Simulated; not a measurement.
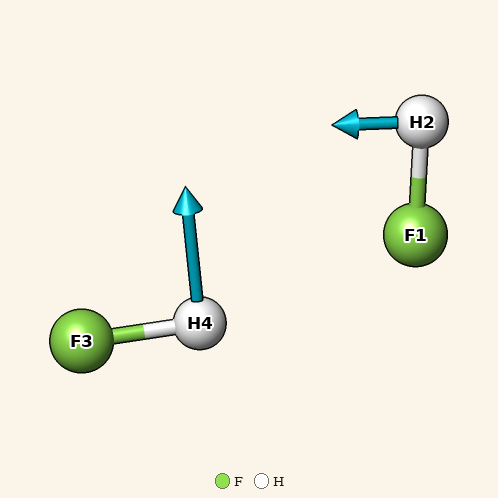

The arrows show one normal mode. Harmonic vibrations computed with RKS PBE0-D4/def2-TZVP at a stationary point of the same level.

### Estimate its harmonic wavenumber.

598 cm⁻¹; it is mode 4 of 6 counted from the lowest.

Timing: the PBE0-D4/def2-TZVP vibrational analysis behind this (4 atoms in its input) took 4.4 s on 2 threads of Intel Xeon 6975P-C. The host was shared, so the time is rough. The program was a development build.
